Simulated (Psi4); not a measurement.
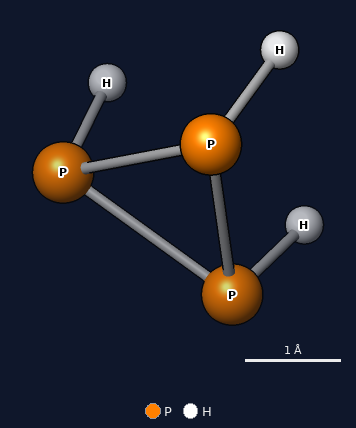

The input geometry (ball-and-stick view, seen at a tilt). Bond lengths as drawn: H–P 1.40 Å and P–P 2.19 Å.

## Single-point calculation of P₃H₃

System: P₃H₃, multiplicity 3, SMILES [pH]1[pH][pH]1.
Method: wB97X-V/aug-cc-pVDZ, UKS (Psi4 1.11).

The geometry is that of the parent species in another charge or spin state. The geometry comes from this level: GFN2-xTB.

The program's output
```
Psi4 1.11 release

   => Loading Basis Set <=

    Name: AUG-CC-PVDZ
    Role: ORBITAL
    Keyword: BASIS

         ---------------------------------------------------------
                                   SCF
                              UKS Reference
                        1 Threads,   1525 MiB Core
         ---------------------------------------------------------

  ==> Geometry <==

    Molecular point group: c1
    Full point group: C1

    Geometry (in Angstrom), charge = 0, multiplicity = 3:

       Center              X                  Y                   Z               Mass
    ------------   -----------------  -----------------  -----------------  -----------------
         P           -0.982085785698    -0.392069357663    -0.698659033188    30.973761998420
         P            1.166014214302     0.005610642337    -0.496849033188    30.973761998420
         P           -0.163965785698     0.261580642337     1.229410966812    30.973761998420
         H           -1.357335785698     0.870890642337    -1.174569033188     1.007825032230
         H            1.147494214302     1.334510642337    -0.939869033188     1.007825032230
         H           -0.403675785698     1.632510642337     1.072490966812     1.007825032230

  Running in c1 symmetry.

  Rotational constants: A =      0.20200  B =      0.20195  C =      0.10827 [cm^-1]
  Rotational constants: A =   6055.72520  B =   6054.24019  C =   3245.91146 [MHz]
  Nuclear repulsion =  197.727106460152783

  Charge       = 0
  Multiplicity = 3
  Electrons    = 48
  Nalpha       = 25
  Nbeta        = 23

  ==> Algorithm <==

  SCF Algorithm Type is PK.
  DIIS enabled.
  MOM disabled.
  Fractional occupation disabled.
  Guess Type is SAD.
  Energy threshold   = 1.00e-09
  Density threshold  = 1.00e-08
  Integral threshold = 1.00e-12

  ==> Primary Basis <==

  Basis Set: AUG-CC-PVDZ
    Blend: AUG-CC-PVDZ
    Number of shells: 48
    Number of basis functions: 108
    Number of Cartesian functions: 114
    Spherical Harmonics?: true
    Max angular momentum: 2

  ==> DFT Potential <==

   => LibXC <=

    Version 7.1.2

   => Composite Functional: WB97X-V <=

    wB97X-V Hyb-GGA Exchange-Correlation Functional

    Deriv               =              1
    GGA                 =           TRUE
    Meta                =          FALSE

    Exchange Hybrid     =           TRUE
    MP2 Hybrid          =          FALSE

   => Exchange-Correlation Functionals <=

    1.0000   wB97X-V range-separated functional

   => Exact (HF) Exchange <=

    0.8330            HF,LR [omega = 0.3000]
    0.1670               HF

   => LibXC Density Thresholds  <==

    XC_HYB_GGA_XC_WB97X_V:  1.00E-14

   => VV10 Non-Local Parameters <=

    VV10 B              =     6.0000E+00
    VV10 C              =     1.0000E-02

   => Molecular Quadrature <=

    Radial Scheme          =       TREUTLER
    Pruning Scheme         =           NONE
    Nuclear Scheme         =       TREUTLER

    Blocking Scheme        =         OCTREE
    BS radius alpha        =              1
    Pruning alpha          =              1
    Radial Points          =             99
    Spherical Points       =            590
    Total Points           =         337515
    Total Blocks           =           2508
    Max Points             =            256
    Max Functions          =            108
    Weights Tolerance      =       1.00E-15

  ==> Integral Setup <==

  Using in-core PK algorithm.
   Calculation information:
      Number of atoms:                   6
      Number of AO shells:              48
      Number of primitives:            180
      Number of atomic orbitals:       114
      Number of basis functions:       108

      Integral cutoff                 1.00e-12
      Number of threads:                 1

  Performing in-core PK
  Using 51976323 doubles for integral storage.
  We computed 692015 shell quartets total.
  Whereas there are 692076 unique shell quartets.

  Computing range-separated integrals for PK
  We computed 692015 wK shell quartets total.
  Whereas there are 692076 wK unique shell quartets.

  ==> DiskJK: Disk-Based J/K Matrices <==

    J tasked:                  Yes
    K tasked:                  Yes
    wK tasked:                 Yes
    Omega:               3.000E-01
    Memory [MiB]:             1037
    Schwarz Cutoff:          1E-12

  Cached 10.0% of DFT collocation blocks in 0.105 [GiB].

  Minimum eigenvalue in the overlap matrix is 2.5627151140E-04.
  Reciprocal condition number of the overlap matrix is 2.7756981324E-05.
    Using symmetric orthogonalization.

  ==> Pre-Iterations <==

  SCF Guess: Superposition of Atomic Densities via on-the-fly atomic UHF (no occupation information).

   -------------------------
    Irrep   Nso     Nmo
   -------------------------
     A        108     108
   -------------------------
    Total     108     108
   -------------------------

  ==> Iterations <==

                        Total Energy        Delta E     RMS |[F,P]|

   @UKS iter SAD: -1025.54850256854979   -1.02555e+03   0.00000e+00
   @UKS iter   1: -1025.46428581219425    8.42168e-02   2.10784e-03 DIIS/ADIIS
   @UKS iter   2: -1025.50223828436788   -3.79525e-02   1.19844e-03 DIIS/ADIIS
   @UKS iter   3: -1025.51468450752395   -1.24462e-02   3.96450e-04 DIIS/ADIIS
   @UKS iter   4: -1025.51761949251977   -2.93498e-03   1.85552e-04 DIIS/ADIIS
   @UKS iter   5: -1025.51898968909700   -1.37020e-03   1.01445e-04 DIIS/ADIIS
   @UKS iter   6: -1025.51953545921629   -5.45770e-04   6.36376e-05 DIIS
   @UKS iter   7: -1025.51991606933552   -3.80610e-04   2.13265e-05 DIIS
   @UKS iter   8: -1025.51995326619954   -3.71969e-05   9.57292e-06 DIIS
   @UKS iter   9: -1025.51995782163931   -4.55544e-06   5.45262e-06 DIIS
   @UKS iter  10: -1025.51996066986590   -2.84823e-06   4.08346e-06 DIIS
   @UKS iter  11: -1025.51996277994681   -2.11008e-06   3.50028e-06 DIIS
   @UKS iter  12: -1025.51996564274646   -2.86280e-06   2.93897e-06 DIIS
   @UKS iter  13: -1025.51996989487816   -4.25213e-06   1.98928e-06 DIIS
   @UKS iter  14: -1025.51997146748067   -1.57260e-06   1.49166e-06 DIIS
   @UKS iter  15: -1025.51997225525020   -7.87770e-07   1.17567e-06 DIIS
   @UKS iter  16: -1025.51997270399920   -4.48749e-07   9.04256e-07 DIIS
   @UKS iter  17: -1025.51997300651760   -3.02518e-07   6.86695e-07 DIIS
   @UKS iter  18: -1025.51997315508333   -1.48566e-07   5.64213e-07 DIIS
   @UKS iter  19: -1025.51997327377512   -1.18692e-07   4.88109e-07 DIIS
   @UKS iter  20: -1025.51997334851262   -7.47375e-08   3.69768e-07 DIIS
   @UKS iter  21: -1025.51997340746311   -5.89505e-08   3.04736e-07 DIIS
   @UKS iter  22: -1025.51997342583218   -1.83691e-08   2.95745e-07 DIIS
   @UKS iter  23: -1025.51997343823291   -1.24007e-08   2.90389e-07 DIIS
   @UKS iter  24: -1025.51997345709788   -1.88650e-08   2.88216e-07 DIIS
   @UKS iter  25: -1025.51997350650231   -4.94044e-08   2.82200e-07 DIIS
   @UKS iter  26: -1025.51997361349095   -1.06989e-07   2.73479e-07 DIIS
   @UKS iter  27: -1025.51997373834547   -1.24855e-07   2.62513e-07 DIIS
   @UKS iter  28: -1025.51997389694088   -1.58595e-07   2.51352e-07 DIIS
   @UKS iter  29: -1025.51997403669361   -1.39753e-07   2.40175e-07 DIIS
   @UKS iter  30: -1025.51997414829634   -1.11603e-07   2.31555e-07 DIIS
   @UKS iter  31: -1025.51997427763422   -1.29338e-07   2.21482e-07 DIIS
   @UKS iter  32: -1025.51997439397860   -1.16344e-07   2.09412e-07 DIIS
   @UKS iter  33: -1025.51997454628781   -1.52309e-07   1.89098e-07 DIIS
   @UKS iter  34: -1025.51997475778307   -2.11495e-07   1.98410e-07 DIIS
   @UKS iter  35: -1025.51997479463830   -3.68552e-08   1.77223e-07 DIIS
   @UKS iter  36: -1025.51997487621179   -8.15735e-08   1.40473e-07 DIIS
   @UKS iter  37: -1025.51997496583658   -8.96248e-08   1.04589e-07 DIIS
   @UKS iter  38: -1025.51997500894322   -4.31066e-08   6.01818e-08 DIIS
   @UKS iter  39: -1025.51997501683536   -7.89214e-09   3.45854e-08 DIIS
   @UKS iter  40: -1025.51997501702613   -1.90767e-10   3.57178e-08 DIIS
   @UKS iter  41: -1025.51997501694859    7.75344e-11   1.91216e-08 DIIS
   @UKS iter  42: -1025.51997501711662   -1.68029e-10   2.43157e-08 DIIS
   @UKS iter  43: -1025.51997501721030   -9.36780e-11   1.60271e-08 DIIS
   @UKS iter  44: -1025.51997501730193   -9.16316e-11   9.04622e-09 DIIS
  Energy and wave function converged.

  ==> Post-Iterations <==

   Electrons on quadrature grid:
      Nalpha   =   25.0000005453 ; deviation = 5.453e-07
      Nbeta    =   23.0000006070 ; deviation = 6.070e-07
      Ntotal   =   48.0000011523 ; deviation = 1.152e-06

   @Spin Contamination Metric:   2.379019938E-02
   @S^2 Expected:                2.000000000E+00
   @S^2 Observed:                2.023790199E+00
   @S   Expected:                1.000000000E+00
   @S   Observed:                1.000000000E+00

    Orbital Energies [Eh]
    ---------------------

    Alpha Occupied:

       1A    -77.124849     2A    -77.113919     3A    -77.113694
       4A     -6.693695     5A     -6.683621     6A     -6.683404
       7A     -4.850887     8A     -4.846260     9A     -4.843401
      10A     -4.839224    11A     -4.838831    12A     -4.837110
      13A     -4.836911    14A     -4.832868    15A     -4.832630
      16A     -0.904364    17A     -0.712465    18A     -0.706854
      19A     -0.565417    20A     -0.451603    21A     -0.447204
      22A     -0.433891    23A     -0.392382    24A     -0.370231
      25A     -0.174533

    Alpha Virtual:

      26A      0.016818    27A      0.028440    28A      0.029211
      29A      0.060938    30A      0.079603    31A      0.081235
      32A      0.081741    33A      0.100245    34A      0.103508
      35A      0.110075    36A      0.110881    37A      0.126528
      38A      0.142634    39A      0.142681    40A      0.146438
      41A      0.165028    42A      0.183619    43A      0.186825
      44A      0.206154    45A      0.211397    46A      0.213605
      47A      0.254779    48A      0.268224    49A      0.271206
      50A      0.325542    51A      0.357640    52A      0.358144
      53A      0.382767    54A      0.386717    55A      0.393171
      56A      0.409979    57A      0.413309    58A      0.419456
      59A      0.429594    60A      0.430270    61A      0.446309
      62A      0.449214    63A      0.456486    64A      0.493507
      65A      0.544701    66A      0.549095    67A      0.592433
      68A      0.611757    69A      0.614817    70A      0.621715
      71A      0.670821    72A      0.724088    73A      0.727313
      74A      0.732692    75A      0.740525    76A      0.741918
      77A      0.801245    78A      0.803710    79A      0.836751
      80A      0.842211    81A      0.846292    82A      0.861892
      83A      0.879409    84A      0.887655    85A      0.902495
      86A      0.902998    87A      0.920584    88A      0.936246
      89A      0.938006    90A      1.007864    91A      1.092207
      92A      1.097110    93A      1.128812    94A      1.130628
      95A      1.219155    96A      1.224558    97A      1.277255
      98A      1.665937    99A      1.668977   100A      1.764120
     101A      1.765405   102A      1.813587   103A      1.820875
     104A      1.905797   105A      1.909064   106A      2.098938
     107A      2.176764   108A      2.180720

    Beta Occupied:

       1A    -77.121660     2A    -77.111254     3A    -77.111027
       4A     -6.690202     5A     -6.680793     6A     -6.680578
       7A     -4.846362     8A     -4.842405     9A     -4.836959
      10A     -4.836212    11A     -4.835858    12A     -4.831572
      13A     -4.831306    14A     -4.828548    15A     -4.828338
      16A     -0.889262    17A     -0.679723    18A     -0.677636
      19A     -0.560841    20A     -0.423708    21A     -0.421647
      22A     -0.397223    23A     -0.341256

    Beta Virtual:

      24A     -0.125924    25A      0.021669    26A      0.037727
      27A      0.038255    28A      0.064203    29A      0.071282
      30A      0.081713    31A      0.088069    32A      0.088347
      33A      0.106921    34A      0.107631    35A      0.115991
      36A      0.117190    37A      0.130790    38A      0.150758
      39A      0.151319    40A      0.163522    41A      0.170089
      42A      0.191504    43A      0.192932    44A      0.217524
      45A      0.220128    46A      0.224949    47A      0.259984
      48A      0.286108    49A      0.286526    50A      0.328162
      51A      0.363272    52A      0.363957    53A      0.395861
      54A      0.397506    55A      0.401043    56A      0.416767
      57A      0.417675    58A      0.421861    59A      0.431554
      60A      0.432586    61A      0.450505    62A      0.451602
      63A      0.469643    64A      0.498059    65A      0.549864
      66A      0.552986    67A      0.593951    68A      0.613561
      69A      0.616270    70A      0.624453    71A      0.684472
      72A      0.736803    73A      0.738815    74A      0.743020
      75A      0.754065    76A      0.754692    77A      0.814313
      78A      0.814331    79A      0.851342    80A      0.851886
      81A      0.853718    82A      0.881680    83A      0.895262
      84A      0.897446    85A      0.920147    86A      0.922493
      87A      0.924604    88A      0.943595    89A      0.945040
      90A      1.022860    91A      1.096371    92A      1.099180
      93A      1.139735    94A      1.153021    95A      1.231239
      96A      1.233012    97A      1.281176    98A      1.673948
      99A      1.676022   100A      1.769011   101A      1.769301
     102A      1.818702   103A      1.821912   104A      1.910258
     105A      1.912417   106A      2.103238   107A      2.182142
     108A      2.184109

    Final Occupation by Irrep:
              A
    DOCC [    23 ]
    SOCC [     2 ]
    NA   [    25 ]
    NB   [    23 ]

  @UKS Final Energy: -1025.51997501730193

   => Energetics <=

    Nuclear Repulsion Energy =            197.7271064601527826
    One-Electron Energy =               -1810.9819995597160869
    Two-Electron Energy =                 640.5806214244112198
    DFT Exchange-Correlation Energy =     -53.0408684253103999
    Empirical Dispersion Energy =           0.0000000000000000
    VV10 Nonlocal Energy =                  0.1951650831606710
    Total Energy =                      -1025.5199750173019311

  UHF NO Occupations:
  HONO-2 :   23  A 1.9942686
  HONO-1 :   24  A 1.0000000
  HONO-0 :   25  A 1.0000000
  LUNO+0 :   26  A 0.0057314
  LUNO+1 :   27  A 0.0044449
  LUNO+2 :   28  A 0.0007362
  LUNO+3 :   29  A 0.0006481

Computation Completed

Properties will be evaluated at   0.000000,   0.000000,   0.000000 [a0]

Properties computed using the SCF density matrix

 Multipole Moments:

 ------------------------------------------------------------------------------------
     Multipole            Electronic (a.u.)      Nuclear  (a.u.)        Total (a.u.)
 ------------------------------------------------------------------------------------

 L = 1.  Multiply by 2.5417464519 to convert [e a0] to [Debye]
 Dipole X            :          0.2894789           -0.5935209           -0.3040419
 Dipole Y            :         -3.1796024            3.7128221            0.5332196
 Dipole Z            :          0.6858930           -1.0079867           -0.3220937
 Magnitude           :                                                    0.6931876

 ------------------------------------------------------------------------------------

	total time  =        330 seconds =       5.50 minutes

    Psi4 run time: 0:05:30.11
```

This output came from the following input.

Input file (job.inp)
```
memory 1.6 GB

molecule m {
  0 3
  P     -0.883160    -1.010910    -0.530650
  P      1.264940    -0.613230    -0.328840
  P     -0.065040    -0.357260     1.397420
  H     -1.258410     0.252050    -1.006560
  H      1.246420     0.715670    -0.771860
  H     -0.304750     1.013670     1.240500
  symmetry c1
}

set basis aug-cc-pVDZ
set reference uks
set puream true
set e_convergence 1e-09
set d_convergence 1e-08
set scf_type pk
set dft_radial_points 99
set dft_spherical_points 590
set maxiter 200

e, wfn = energy('wb97x-v', return_wfn=True)
```

Run as:
```bash
psi4 job.inp job.out -n 1
```

Key numbers

| quantity | value |
| --- | --- |
| outcome | converged |
| total energy | −1025.519975 hartree |
| basis functions | 108 |
| ⟨S²⟩ | 2.024 |
| dipole moment | 1.76 D |
| hardware | 1 thread of Intel Xeon (Granite Rapids), 192 GiB of memory available, shared host |
| wall time | 5.5 min |
| peak memory | 0.8 GiB |
